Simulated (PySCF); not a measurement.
```csv
atom,x (Å),y (Å),z (Å)
C,-1.7553,1.2510,1.2998
Si,-1.0467,-0.2711,0.4022
C,-2.1581,-0.7307,-1.0737
C,0.6811,0.1405,-0.2330
C,1.7845,-0.5021,0.1188
C,3.1651,-0.1958,-0.3717
F,3.1878,0.8555,-1.2535
H,-1.8181,2.1102,0.6375
H,-2.7546,1.0558,1.6778
H,-1.1341,1.5340,2.1444
H,-0.9539,-1.4084,1.3351
H,-2.2337,0.0868,-1.7855
H,-3.1648,-0.9750,-0.7475
H,-1.7682,-1.5931,-1.6063
H,0.7837,0.9593,-0.9356
H,1.7580,-1.3290,0.8156
H,3.5933,-1.0588,-0.8981
H,3.8251,0.0773,0.4620
```

Geometry: GFN2-xTB.

All numbers below come from PBE0/pcSseg-1, SCF density, gas phase, non-relativistic (PySCF).

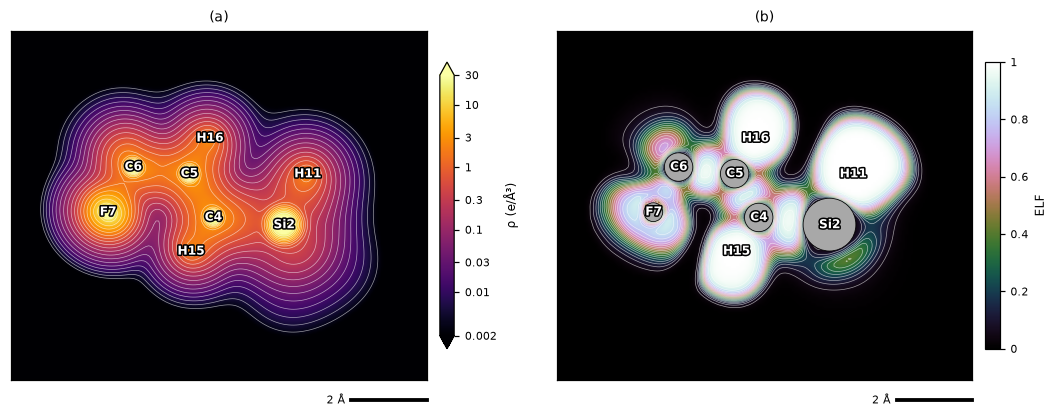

C₅H₁₁FSi. (a) electron density; (b) electron localisation function on the plane of atoms C5, C4 and H15. Grey discs cover the atomic cores in the ELF map.

**What do the fields say about this system?**

The section cuts through Si, C, F and H sites.
C–C (1.32 Å): ρ is about 2.3 e/Å³ halfway; the ELF peaks at about 0.90 between the atoms; a multiple bond.
C–F (1.37 Å): ρ at the midpoint is about 2.1 e/Å³, with its minimum of 1.7 e/Å³ about 0.5 Å from C; the ELF peaks at about 0.85 between the atoms (a shared but strongly polarised pair).
C–Si (1.89 Å): ρ at the midpoint is about 0.93 e/Å³; the ELF peaks at about 0.95 between the atoms, as expected for a covalent bond.
C–H (1.08 Å): ρ is about 2 e/Å³ halfway; the ELF climbs to about 1 towards the hydrogen, as it does in any bond to H; an ordinary covalent bond to hydrogen.
C–C (1.50 Å): ρ at the midpoint is about 1.8 e/Å³; the ELF peaks at about 0.95 between the atoms; a shared electron pair.
The ELF also peaks beside F7, away from the bonds: lone-pair regions.

Cost: the PBE0/pcSseg-1 NMR shielding run behind this (18 atoms in its input) took 62 s of wall time on one thread of Arm Neoverse N1, with a peak memory of 0.87 GiB. The host was shared, so the time is rough.
